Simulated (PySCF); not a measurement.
## Electronic structure of C7H5FO (SMILES O=Cc1cccc(F)c1) in real space

```xyz
14

O     2.8399   -1.4585   -0.2577
C     2.3062   -0.3805   -0.2731
C     0.8634   -0.1477   -0.1033
C     0.0032   -1.2285    0.0950
C    -1.3534   -1.0212    0.2568
C    -1.8708    0.2639    0.2228
C    -1.0061    1.3282    0.0245
F    -1.5090    2.5773   -0.0089
C     0.3528    1.1484   -0.1395
H     2.8923    0.5477   -0.4219
H     0.4247   -2.2219    0.1183
H    -2.0158   -1.8592    0.4102
H    -2.9258    0.4511    0.3469
H     0.9976    2.0003   -0.2922
```

Geometry: GFN2-xTB.

The calculation used PySCF, CAM-B3LYP/def2-SVPD, SCF density, in a benzene solvent model.

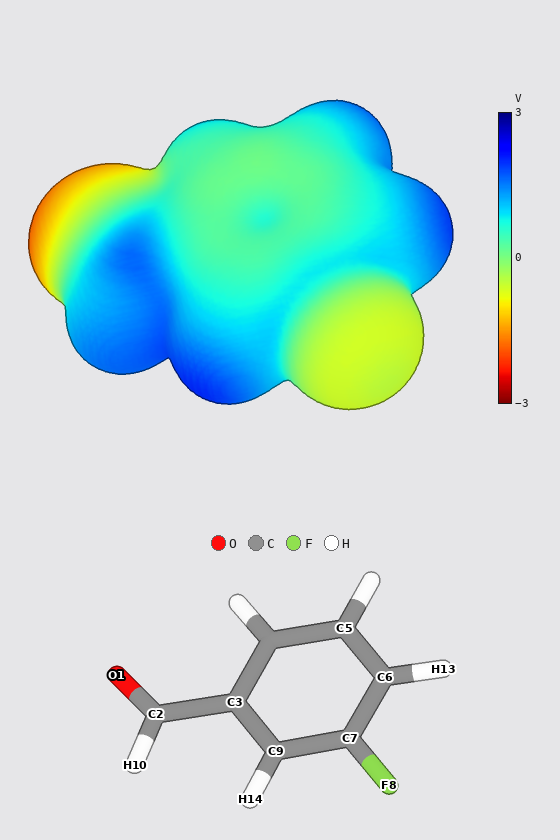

Figure 1. The molecular electrostatic potential painted on the density surface at 0.004 e/bohr³, seen at a tilt; the colour scale runs from red (negative) to blue (positive). The bare structure is drawn below in the same view.

Which sites attract a positive test charge, and which a negative one?

A positive charge is drawn to the negative regions and a negative charge to the positive ones. The most negative region (about −1.9 V, or −44 kcal/mol for a unit charge) lies over O1, the most positive (about +2.0 V, or +46 kcal/mol for a unit charge) over H14. O1 is a likely acceptor of a hydrogen bond.

What dipole moment does the calculation give?

Its dipole moment is 2.36 D.

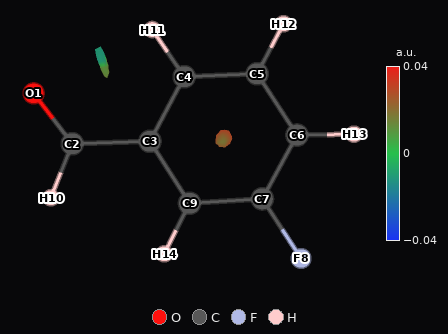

Figure 2. Non-covalent interaction (NCI) plot: the surface where the reduced density gradient is 0.5, for densities under 0.05 a.u., coloured by sign(λ₂)ρ; seen at a tilt.

What holds or crowds the atoms apart from the covalent bonds?

- Near H11, O1 and C4: mostly steric crowding (olive to red)
- Inside the ring or cage of C3, C4, C5, C6, C7 and C9: steric crowding (red)

Timing: the TDDFT CAM-B3LYP/def2-SVPD run behind this (14 atoms in its input) needed 47 s on one thread of Arm Neoverse V1, with a peak memory of 1.2 GiB. The host was shared, so the time is rough.
